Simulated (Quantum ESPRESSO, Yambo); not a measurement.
HfS2 (1T monolayer), treated twice.

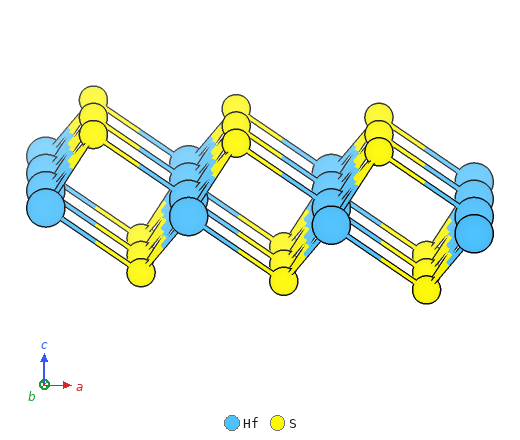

The structure (hafnium blue, sulfur yellow). 3×3×1 cells are drawn. Some periodic images of atoms are drawn too.

The cell holds 3 atoms: 1 Hf and 2 S. Its edges and angles: a = 3.654 Å, b = 3.654 Å, c = 16.000 Å, α = 90.0°, β = 90.0°, γ = 120.0°. It derives from  ([{'formula': 'HfS2', 'spacegroup': 164, 'source': 'prototype of the bulk crystal'}]). Vacuum lies along c.

```xyz
3
Lattice="3.6538 0.0000 0.0000 -1.8269 3.1643 0.0000 0.0000 0.0000 16.0000" Properties=species:S:1:pos:R:3
Hf    0.0000    0.0000    8.0000
S     0.0000    2.1095    9.4429
S     1.8269    1.0548    6.5571
```

The structure was relaxed with PBE. The runs that relaxed it are not among those shown. Spin-orbit coupling is left out unless a run names it.

The first (Yambo, G0W0 on PBE, norm-conserving files, 6×6×1 mesh, 81 bands, screening to 95.2 eV, Godby-Needs plasmon pole) moved the gap on the mesh from 1.35 eV to 3.01 eV.

What gap does the second give (Yambo, evGW on PBE, norm-conserving files, 6×6×1 mesh, 81 bands, screening to 95.2 eV, Godby-Needs plasmon pole, carried to self-consistency)?

3.92 eV, that is +0.91 eV from the first. Updating W too weakens the screening and widens the gap further.

The many-body steps are scalar-relativistic: spin-orbit coupling is not in them.

Wall times in the study that this comes from, which may hold more runs than are used here (PBE, HfS2, 3 atoms, cutoff 50 Ry), on shared hosts:

| program | run | k-mesh | bands | hardware | runs | wall time |
| --- | --- | --- | --- | --- | --- | --- |
| Quantum ESPRESSO's pw.x | SCF | 9×9×1 | – | 8 MPI ranks of Arm Neoverse V1 | 1 | 6.7 s |
| Quantum ESPRESSO's pw.x | states at fixed density | 6×6×1 | 81 | 8 MPI ranks of Arm Neoverse V1 | 1 | 6.7 s |

Each time is that of one step. Some steps read the files of earlier runs, which need not all be listed here.

[Paths, hosts, dates, memory and timing lines, banners, echoed tables and standing remarks are left out of the program output.]

[Logs are printed without paths, hosts, clocks, repeated set-up lines and the standing remarks that a program may print on its own settings, such as how far it seeks lower states.]

[Runs of the session that timed out or met a known fault of the program may be left out.]

[Hosts, paths, dates, database ids (printed as entryN), source tags and the programs' standing remarks are cut or masked in the printed files.]

[This study's Quantum ESPRESSO runs used version 7.5.]
